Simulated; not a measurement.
A series of calculations on SiH₅Cl

### Relaxation

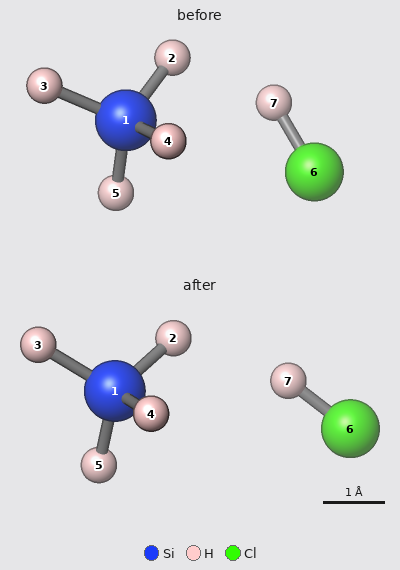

The structure of SiH₅Cl before (top) and after (bottom) a relaxation, at one scale.

A ball-and-stick model, seen from a free direction.

The run was meant to prepare an end point of a later path (reaction) calculation, from a guessed geometry; whether the relaxed structure still is that end point isn't judged here.

The calculation used RKS B3LYP-D4/6-31G*.

The input:
```yaml
crystal:
  periodic: [false, false, false]
  atoms:
    - { symbol: Si, position_ang: [0.216428, 0.0, -0.064596] }
    - { symbol: H, position_ang: [0.19371, 0.0, 1.408185] }
    - { symbol: H, position_ang: [1.639677, 0.0, -0.495042] }
    - { symbol: H, position_ang: [-0.451855, 1.221062, -0.568471] }
    - { symbol: H, position_ang: [-0.451855, -1.221062, -0.568471] }
    - { symbol: Cl, position_ang: [-2.806699, 0.0, 1.358992] }
    - { symbol: H, position_ang: [-1.598106, 0.0, 1.918602] }
basis:
  gaussian: { orbitals: "6-31G*" }
hamiltonian:
  xc: b3lyp
  dispersion: d4
relax:
  f_tol: 0.03
  max_steps: 50
output:
  orbitals: {}
```

Run as
```bash
dft run input.yaml --threads 1 --pin off --max-ram 2048MiB --backend cpu --events-out ev --progress --plain --runs-dir out
```

> Describe what moved and what it gained.

The largest move after the best rigid fit is that of Cl6, 0.71 Å. By element the largest moves are Cl 0.71 Å, H 0.31 Å, Si 0.20 Å. Near-neighbour distances that change, for instance: Cl6–H7 1.332 → 1.292 Å, Si1–H2 1.473 → 1.492 Å. Over 12 accepted moves (14 points after the start) the energy falls by 2.89 kcal/mol. The largest force component goes from 1.1 to 0.0014 eV/Å. The line search rejected the trial steps at points 3, 7 of the run, counted from 0. The forces were under the threshold at step 5 (counted from 0), but the run went on from there.

### Relaxation

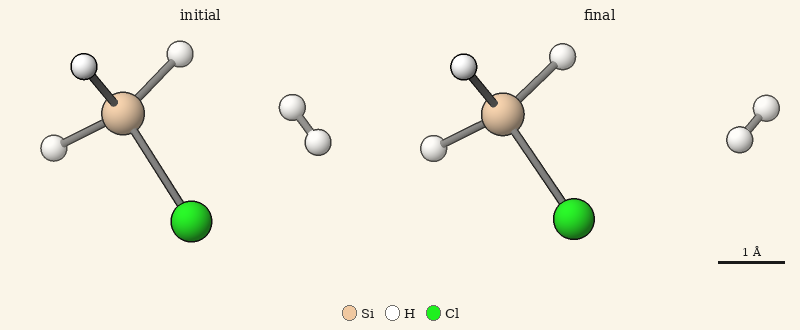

The structure of SiH$_{5}$Cl before (left) and after (right) a relaxation, at one scale.

The picture is a ball-and-stick view, seen at a tilt.

The run was meant to prepare an end point of a later path (reaction) calculation, from a guessed geometry; whether the relaxed structure still is that end point isn't judged here.

Method: RKS B3LYP-D4/6-31G*. (no spin polarisation; force threshold 0.03 eV/Å; at most 50 steps)

Describe what moved and what it gained.

An H atom moves most after the best rigid fit: 1.16 Å. Largest moves by element: H 1.16 Å, Si 0.32 Å, Cl 0.27 Å. Near-neighbour distances that change, for instance: H–H 0.708 → 0.744 Å, Cl–Si 2.111 → 2.079 Å, H–Si 1.475 → 1.481 Å. Among the angles between lasting bonds that change: H–Si–Cl 112.4° → 108.5°. After 14 accepted moves (19 points after the start) the energy has fallen by 0.303 eV. Largest force component: 1.2 eV/Å at the start, 0.017 eV/Å at the end. The line search rejected the trial steps at points 5, 8, 10, 16, 18 of the run, counted from 0. The forces were under the threshold at step 7 (counted from 0), but the run went on from there.

### Path

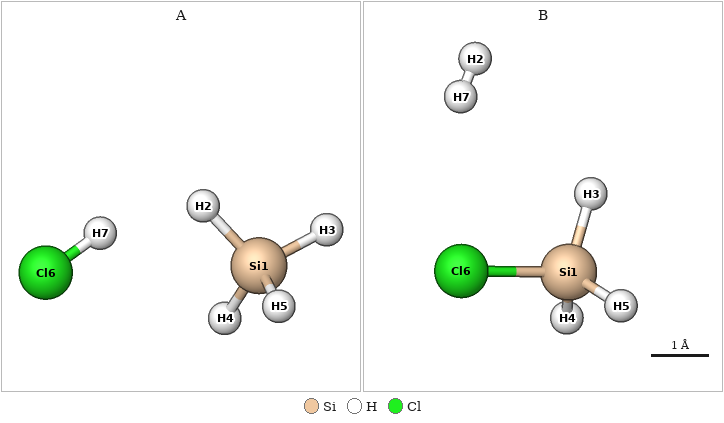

The two relaxed end points of a path for SiH5Cl. Style: ball-and-stick. Shown at a tilt.

Method: RKS B3LYP-D4/6-31G*.

Run with 5 movable images; climbing image; force threshold 0.03 eV/Å; iteration limit 60.

Start:
```xyz
7

Si    0.3595    0.0000   -0.1996
H     0.0753    0.0000    1.2649
H     1.8309    0.0000   -0.3947
H    -0.2387    1.2164   -0.8027
H    -0.2387   -1.2164   -0.8027
Cl   -3.1695    0.0000    1.9638
H    -1.8775    0.0000    1.9602
```

End:
```xyz
7

Si   -0.4062    0.0000   -0.7402
H    -0.0241    0.0000    3.4044
H     0.6932    0.0000    0.2519
H    -0.3427    1.2163   -1.5835
H    -0.3427   -1.2163   -1.5835
Cl   -2.2171    0.0000    0.2820
H    -0.6192    0.0000    2.9583
```

What barrier does the band find between them, and by what path?

The highest point, image 2, lies 1.86 eV above the start and 2.61 eV above the end; the end is at −0.75 eV relative to the start. Breaking: Cl6–H7 (1.29 → 1.77 at the top → 3.12 Å), Si1–H2 (1.49 → 1.72 at the top → 4.16 Å). Forming: H2–H7 (2.07 → 0.88 at the top → 0.74 Å), Si1–Cl6 (4.14 → 2.56 at the top → 2.08 Å). The band converged in 15 iterations, with a climbing image at the top.

Energies of the converged images:

```tsv
image	path (Å)	E (eV)
0	0.00	0.000
1	1.01	0.193
2	2.03	1.857
3	2.78	0.718
4	3.53	-0.360
5	4.28	-0.713
6	5.03	-0.749
```

The geometry at the top of the path:

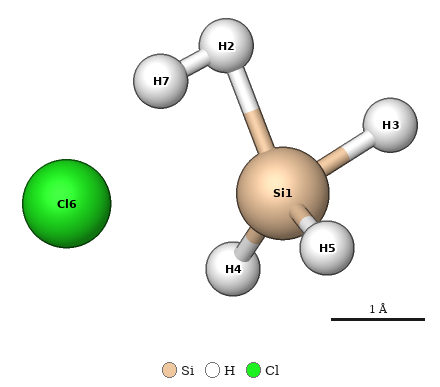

Wall-clock times: B3LYP-D4/6-31G* relaxation (2 runs, 7 atoms), 17 to 20 s each; B3LYP-D4/6-31G* vibrational analysis, 26 s; B3LYP-D4/6-31G* path search (7 atoms), 72 s. They ran on one thread of Intel Xeon 6975P-C (Granite Rapids). The times give a sense of scale, and aren't a controlled comparison. The hosts were shared with other jobs. The program was a development build.
